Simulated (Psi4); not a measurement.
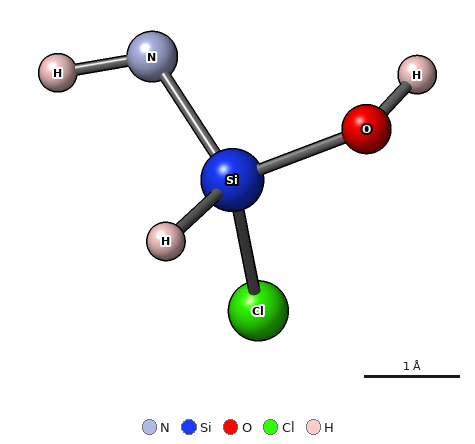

**Figure 1.** The input geometry (ball-and-stick view, seen at a tilt). Bond lengths as drawn: Cl–Si 2.06 Å, H–N 1.02 Å, H–O 0.96 Å, H–Si 1.47 Å, N–Si 1.74 Å and O–Si 1.62 Å.

# Single-point calculation, with input and output: SiNH₃ClO

SiNH₃ClO, multiplicity 2, SMILES [NH][SiH](O)Cl, computed with PBE0/def2-TZVP, UKS, dispersion D4 (Psi4 1.11).

The geometry comes from this level: PBE0-D4/def2-TZVP.

## Input (clh3nosi.inp)
```
memory 1.6 GB

molecule geom {
  0 2
  N     -0.58562613     2.10043059    -1.66125824
  Si    -0.13965076    -0.21599570     0.62436551
  O      2.76958261    -1.19109438     0.57598852
  Cl    -2.62671931    -3.01203447    -0.41762947
  H     -2.17601963     3.16963763    -1.42919987
  H     -0.65875853     0.52950126     3.25921065
  H      3.53303196    -1.50875734    -1.03783759
  units bohr
  symmetry c1
}

set {
  basis     def2-TZVP
  reference uks
}

energy('pbe0-d4')
print_variables()
```

Machine: 1 thread of AMD EPYC (Zen 3), 128 GiB of memory available, shared host.

Launch command:
```bash
psi4 -n 1 clh3nosi.inp clh3nosi.out
```

## Output
```
Psi4 1.11 release

   => Loading Basis Set <=

    Name: DEF2-TZVP
    Role: ORBITAL
    Keyword: BASIS

   => PBE0-D4(BJ,EEQ)ATM: Empirical Dispersion <=

        a1 =       0.400856
        a2 =       5.029288
       alp =      16.000000
        s6 =       1.000000
        s8 =       1.200655
        s9 =       1.000000
        ga =       3.000000
        gc =       2.000000
        wf =       6.000000

         ---------------------------------------------------------
                                   SCF
                              UKS Reference
                        1 Threads,   1525 MiB Core
         ---------------------------------------------------------

  ==> Geometry <==

    Molecular point group: c1
    Full point group: C1

    Geometry (in Bohr), charge = 0, multiplicity = 2:

       Center              X                  Y                   Z               Mass
    ------------   -----------------  -----------------  -----------------  -----------------
         N            0.028729027415     3.129966596495    -1.553016531733    14.003074004430
         SI           0.474704397415     0.813540306495     0.732607218267    27.976926534650
         O            3.383937767415    -0.161558373505     0.684230228267    15.994914619570
         CL          -2.012364152585    -1.982498463505    -0.309387761733    34.968852682000
         H           -1.561664472585     4.199173636495    -1.320958161733     1.007825032230
         H           -0.044403372585     1.559037266495     3.367452358267     1.007825032230
         H            4.147387117415    -0.479221333505    -0.929595881733     1.007825032230

  Running in c1 symmetry.

  Rotational constants: A =      0.22420  B =      0.11744  C =      0.08649 [cm^-1]
  Rotational constants: A =   6721.29508  B =   3520.77840  C =   2592.89770 [MHz]
  Nuclear repulsion =  216.933065398246697

  Charge       = 0
  Multiplicity = 2
  Electrons    = 49
  Nalpha       = 25
  Nbeta        = 24

  ==> Algorithm <==

  SCF Algorithm Type is DF.
  DIIS enabled.
  MOM disabled.
  Fractional occupation disabled.
  Guess Type is SAD.
  Energy threshold   = 1.00e-06
  Density threshold  = 1.00e-06
  Integral threshold = 1.00e-12

  ==> Primary Basis <==

  Basis Set: DEF2-TZVP
    Blend: DEF2-TZVP
    Number of shells: 60
    Number of basis functions: 154
    Number of Cartesian functions: 174
    Spherical Harmonics?: true
    Max angular momentum: 3

  ==> DFT Potential <==

   => LibXC <=

    Version 7.1.2

   => Composite Functional: PBE0-D4BJEEQATM <=

    PBE0-d4bjeeqatm Hyb-GGA Exchange-Correlation Functional

    Deriv               =              1
    GGA                 =           TRUE
    Meta                =          FALSE

    Exchange Hybrid     =           TRUE
    MP2 Hybrid          =          FALSE

   => Exchange Functionals <=

    0.7500   Perdew, Burke & Ernzerhof

   => Exact (HF) Exchange <=

    0.2500               HF

   => Correlation Functionals <=

    1.0000   Perdew, Burke & Ernzerhof

   => LibXC Density Thresholds  <==

    XC_HYB_GGA_XC_PBEH:  1.00E-15

   => Molecular Quadrature <=

    Radial Scheme          =       TREUTLER
    Pruning Scheme         =           NONE
    Nuclear Scheme         =       TREUTLER

    Blocking Scheme        =         OCTREE
    BS radius alpha        =              1
    Pruning alpha          =              1
    Radial Points          =             75
    Spherical Points       =            302
    Total Points           =         151275
    Total Blocks           =           1189
    Max Points             =            256
    Max Functions          =            149
    Weights Tolerance      =       1.00E-15

   => Loading Basis Set <=

    Name: (DEF2-TZVP AUX)
    Role: JKFIT
    Keyword: DF_BASIS_SCF

  ==> Integral Setup <==

  DFHelper Memory: AOs need 0.086 GiB; user supplied 0.625 GiB.
  SCF_SUBTYPE=INCORE selected. In-core MEM_DF algorithm will be used.
  Using in-core AOs.

  ==> MemDFJK: Density-Fitted J/K Matrices <==

    J tasked:                   Yes
    K tasked:                   Yes
    wK tasked:                   No
    Memory [MiB]:               639
    Algorithm:                 Core
    Schwarz Cutoff:           1E-12
    Mask sparsity (%):       2.9938
    Fitting Condition:        1E-10

   => Auxiliary Basis Set <=

  Basis Set: (DEF2-TZVP AUX)
    Blend: DEF2-UNIVERSAL-JKFIT
    Number of shells: 144
    Number of basis functions: 464
    Number of Cartesian functions: 556
    Spherical Harmonics?: true
    Max angular momentum: 4

  Cached 100.0% of DFT collocation blocks in 0.493 [GiB].

  Minimum eigenvalue in the overlap matrix is 2.2352344419E-03.
  Reciprocal condition number of the overlap matrix is 3.9659253899E-04.
    Using symmetric orthogonalization.

  ==> Pre-Iterations <==

  SCF Guess: Superposition of Atomic Densities via on-the-fly atomic UHF (no occupation information).

   -------------------------
    Irrep   Nso     Nmo
   -------------------------
     A        154     154
   -------------------------
    Total     154     154
   -------------------------

  ==> Iterations <==

                           Total Energy        Delta E     RMS |[F,P]|

   @DF-UKS iter SAD:  -880.62994232180984   -8.80630e+02   0.00000e+00
   @DF-UKS iter   1:  -880.56575637519381    6.41859e-02   7.33390e-03 DIIS/ADIIS
   @DF-UKS iter   2:  -877.62741388979191    2.93834e+00   1.42566e-02 DIIS/ADIIS
   @DF-UKS iter   3:  -881.10857395760775   -3.48116e+00   2.32095e-03 DIIS/ADIIS
   @DF-UKS iter   4:  -881.13281477472174   -2.42408e-02   2.43591e-03 DIIS/ADIIS
   @DF-UKS iter   5:  -881.19375993251197   -6.09452e-02   5.80856e-04 DIIS/ADIIS
   @DF-UKS iter   6:  -881.19855232540158   -4.79239e-03   3.19784e-04 DIIS/ADIIS
   @DF-UKS iter   7:  -881.20024913254429   -1.69681e-03   7.26311e-05 DIIS
   @DF-UKS iter   8:  -881.20040015412769   -1.51022e-04   3.27143e-05 DIIS
   @DF-UKS iter   9:  -881.20046484402303   -6.46899e-05   2.00746e-05 DIIS
   @DF-UKS iter  10:  -881.20051444784792   -4.96038e-05   1.58270e-05 DIIS
   @DF-UKS iter  11:  -881.20054528919354   -3.08413e-05   9.05043e-06 DIIS
   @DF-UKS iter  12:  -881.20055701550655   -1.17263e-05   4.14412e-06 DIIS
   @DF-UKS iter  13:  -881.20055842329145   -1.40778e-06   1.03197e-06 DIIS
   @DF-UKS iter  14:  -881.20055848961488   -6.63234e-08   3.93638e-07 DIIS
  Energy and wave function converged.

  ==> Post-Iterations <==

   Electrons on quadrature grid:
      Nalpha   =   24.9999912666 ; deviation = -8.733e-06
      Nbeta    =   23.9999937325 ; deviation = -6.267e-06
      Ntotal   =   48.9999849991 ; deviation = -1.500e-05

   @Spin Contamination Metric:   3.833453453E-03
   @S^2 Expected:                7.500000000E-01
   @S^2 Observed:                7.538334535E-01
   @S   Expected:                5.000000000E-01
   @S   Observed:                5.000000000E-01

    Orbital Energies [Eh]
    ---------------------

    Alpha Occupied:

       1A   -101.703117     2A    -66.302598     3A    -19.227222
       4A    -14.420277     5A     -9.530665     6A     -7.262315
       7A     -7.257828     8A     -7.257490     9A     -5.377292
      10A     -3.713152    11A     -3.710882    12A     -3.710101
      13A     -1.056150    14A     -0.888487    15A     -0.848711
      16A     -0.597391    17A     -0.515147    18A     -0.462399
      19A     -0.431896    20A     -0.402086    21A     -0.378678
      22A     -0.359313    23A     -0.346792    24A     -0.336758
      25A     -0.322960

    Alpha Virtual:

      26A      0.026808    27A      0.034456    28A      0.048392
      29A      0.083290    30A      0.094895    31A      0.120051
      32A      0.161576    33A      0.179288    34A      0.204313
      35A      0.215724    36A      0.246655    37A      0.268764
      38A      0.283408    39A      0.313676    40A      0.337813
      41A      0.358250    42A      0.374334    43A      0.384443
      44A      0.390289    45A      0.427874    46A      0.453754
      47A      0.465536    48A      0.483809    49A      0.504257
      50A      0.521579    51A      0.541495    52A      0.547961
      53A      0.575150    54A      0.605649    55A      0.628647
      56A      0.657228    57A      0.669379    58A      0.705846
      59A      0.757383    60A      0.912599    61A      0.932671
      62A      0.960098    63A      0.983208    64A      0.989808
      65A      1.024604    66A      1.057284    67A      1.073530
      68A      1.106754    69A      1.143462    70A      1.167874
      71A      1.251557    72A      1.265485    73A      1.320539
      74A      1.331867    75A      1.373744    76A      1.407259
      77A      1.522634    78A      1.544028    79A      1.565214
      80A      1.606476    81A      1.623023    82A      1.672481
      83A      1.721252    84A      1.782016    85A      1.806095
      86A      1.836066    87A      1.850722    88A      1.865547
      89A      1.875299    90A      1.924448    91A      1.983600
      92A      2.017074    93A      2.027782    94A      2.031628
      95A      2.052925    96A      2.094067    97A      2.095852
      98A      2.142572    99A      2.161209   100A      2.207774
     101A      2.236958   102A      2.246444   103A      2.269090
     104A      2.283495   105A      2.319156   106A      2.359800
     107A      2.389961   108A      2.442312   109A      2.522905
     110A      2.552140   111A      2.576399   112A      2.633802
     113A      2.729515   114A      2.780809   115A      2.870758
     116A      2.912736   117A      2.932040   118A      3.137927
     119A      3.426660   120A      3.821668   121A      3.918469
     122A      3.941058   123A      4.015921   124A      4.107748
     125A      4.224386   126A      4.335501   127A      4.560211
     128A      4.659593   129A      4.797915   130A      4.883375
     131A      4.991062   132A      5.146200   133A      5.161584
     134A      5.197673   135A      5.247266   136A      5.425343
     137A      5.458276   138A      5.468116   139A      6.196343
     140A      6.271330   141A      6.394219   142A      6.476052
     143A      6.524481   144A      6.616763   145A      6.656964
     146A      6.935610   147A      7.032166   148A     10.782787
     149A     10.793533   150A     10.928214   151A     11.674022
     152A     24.925905   153A     31.634951   154A     43.554923

    Beta Occupied:

       1A   -101.702637     2A    -66.302789     3A    -19.227088
       4A    -14.401034     5A     -9.530228     6A     -7.261406
       7A     -7.257228     8A     -7.256977     9A     -5.377491
      10A     -3.713297    11A     -3.711193    12A     -3.710356
      13A     -1.055715    14A     -0.858491    15A     -0.818646
      16A     -0.595600    17A     -0.506756    18A     -0.454664
      19A     -0.425543    20A     -0.391988    21A     -0.368849
      22A     -0.351442    23A     -0.344137    24A     -0.306964

    Beta Virtual:

      25A     -0.138393    26A      0.027511    27A      0.040985
      28A      0.055103    29A      0.086601    30A      0.097165
      31A      0.128147    32A      0.163646    33A      0.181271
      34A      0.210059    35A      0.218513    36A      0.251763
      37A      0.272321    38A      0.286399    39A      0.319421
      40A      0.356335    41A      0.364978    42A      0.377761
      43A      0.388768    44A      0.393936    45A      0.440210
      46A      0.464098    47A      0.474249    48A      0.493039
      49A      0.508619    50A      0.526728    51A      0.550201
      52A      0.555523    53A      0.579701    54A      0.608907
      55A      0.633106    56A      0.663949    57A      0.674977
      58A      0.708969    59A      0.759766    60A      0.921368
      61A      0.936707    62A      0.973554    63A      0.987309
      64A      0.991564    65A      1.029119    66A      1.065322
      67A      1.090422    68A      1.112024    69A      1.153799
      70A      1.177531    71A      1.253959    72A      1.273995
      73A      1.323180    74A      1.346862    75A      1.377926
      76A      1.408469    77A      1.539156    78A      1.558578
      79A      1.583629    80A      1.608652    81A      1.633776
      82A      1.674982    83A      1.723806    84A      1.783348
      85A      1.810862    86A      1.840550    87A      1.856216
      88A      1.868901    89A      1.879704    90A      1.929583
      91A      1.991566    92A      2.019495    93A      2.036997
      94A      2.050521    95A      2.061559    96A      2.096670
      97A      2.104428    98A      2.158046    99A      2.170857
     100A      2.212423   101A      2.239184   102A      2.251821
     103A      2.271478   104A      2.288441   105A      2.322030
     106A      2.389253   107A      2.398756   108A      2.445318
     109A      2.530846   110A      2.566418   111A      2.581859
     112A      2.639537   113A      2.733427   114A      2.782255
     115A      2.881162   116A      2.914907   117A      2.933337
     118A      3.162644   119A      3.429600   120A      3.825714
     121A      3.970439   122A      3.992338   123A      4.073711
     124A      4.157028   125A      4.279623   126A      4.343004
     127A      4.636146   128A      4.741949   129A      4.867691
     130A      4.900867   131A      5.017229   132A      5.147016
     133A      5.162195   134A      5.198763   135A      5.247920
     136A      5.426357   137A      5.467279   138A      5.476962
     139A      6.196635   140A      6.271783   141A      6.394831
     142A      6.476679   143A      6.524804   144A      6.617322
     145A      6.657561   146A      6.935903   147A      7.032403
     148A     10.783465   149A     10.794346   150A     10.929298
     151A     11.674310   152A     24.926598   153A     31.654502
     154A     43.555044

    Final Occupation by Irrep:
              A
    DOCC [    24 ]
    SOCC [     1 ]
    NA   [    25 ]
    NB   [    24 ]

  @DF-UKS Final Energy:  -881.20055848961488

   => Energetics <=

    Nuclear Repulsion Energy =            216.9330653982466970
    One-Electron Energy =               -1648.8199803849711316
    Two-Electron Energy =                 600.1919272750996015
    DFT Exchange-Correlation Energy =     -49.5007446499084125
    Empirical Dispersion Energy =          -0.0048261280817272
    VV10 Nonlocal Energy =                  0.0000000000000000
    Total Energy =                       -881.2005584896148775

  UHF NO Occupations:
  HONO-2 :   23  A 1.9997052
  HONO-1 :   24  A 1.9988598
  HONO-0 :   25  A 1.0000000
  LUNO+0 :   26  A 0.0011402
  LUNO+1 :   27  A 0.0002948
  LUNO+2 :   28  A 0.0002427
  LUNO+3 :   29  A 0.0002267

Computation Completed

Properties will be evaluated at   0.000000,   0.000000,   0.000000 [a0]

Properties computed using the SCF density matrix

 Multipole Moments:

 ------------------------------------------------------------------------------------
     Multipole            Electronic (a.u.)      Nuclear  (a.u.)        Total (a.u.)
 ------------------------------------------------------------------------------------

 L = 1.  Multiply by 2.5417464519 to convert [e a0] to [Debye]
 Dipole X            :         -2.3031546            2.2495956           -0.0535590
 Dipole Y            :         -3.2129671            3.5833792            0.3704120
 Dipole Z            :         -0.7823526            0.7165335           -0.0658190
 Magnitude           :                                                    0.3800076

 ------------------------------------------------------------------------------------

	total time  =         27 seconds =       0.45 minutes

  Variable Map:
  ----------------------------------------------------------------------------
  "CURRENT ENERGY"                                  =>    -881.200558489615
  "CURRENT REFERENCE ENERGY"                        =>    -881.200558489615
  "DD SOLVATION ENERGY"                             =>       0.000000000000
  "DFT FUNCTIONAL TOTAL ENERGY"                     =>    -881.195732361533
  "DFT TOTAL ENERGY"                                =>    -881.200558489615
  "DFT VV10 ENERGY"                                 =>       0.000000000000
  "DFT XC ENERGY"                                   =>     -49.500744649908
  "DISPERSION CORRECTION ENERGY"                    =>      -0.004826128082
  "GRID ELECTRONS ALPHA"                            =>      24.999991266589
  "GRID ELECTRONS BETA"                             =>      23.999993732509
  "GRID ELECTRONS TOTAL"                            =>      48.999984999098
  "NUCLEAR REPULSION ENERGY"                        =>     216.933065398247
  "ONE-ELECTRON ENERGY"                             =>   -1648.819980384971
  "PBE0-D4(BJ,EEQ)ATM DISPERSION CORRECTION ENERGY" =>      -0.004826128082
  "PCM POLARIZATION ENERGY"                         =>       0.000000000000
  "PE ENERGY"                                       =>       0.000000000000
  "SCF ITERATION ENERGY"                            =>    -881.200558489615
  "SCF ITERATIONS"                                  =>      14.000000000000
  "SCF TOTAL ENERGY"                                =>    -881.200558489615
  "TWO-ELECTRON ENERGY"                             =>     600.191927275100
  "XC GRID RADIAL POINTS"                           =>      75.000000000000
  "XC GRID SPHERICAL POINTS"                        =>     302.000000000000
  "XC GRID TOTAL POINTS"                            =>  151275.000000000000

  Array Variable Map:
  ----------------------------------------------------------------------------
  "CURRENT DIPOLE"                                  =>      -0.053559044721 ... -0.065819028995 1 by 3
  "SCF DIPOLE"                                      =>      -0.053559044721 ... -0.065819028995 1 by 3
  "SCF TOTAL ENERGIES"                              =>    -880.629942321810 ... -881.200558489615 1 by 15

    Psi4 run time: 0:00:26.81
```

## Results in brief

```json
{"quantity": "outcome", "value": "converged"}
{"quantity": "total energy", "value": "−881.200558 hartree"}
{"quantity": "dispersion energy", "value": "−0.004826 hartree"}
{"quantity": "basis functions", "value": "154"}
{"quantity": "⟨S²⟩", "value": "0.754"}
{"quantity": "dipole moment", "value": "0.97 D"}
{"quantity": "wall time", "value": "29 s"}
{"quantity": "peak memory", "value": "0.79 GiB"}
```
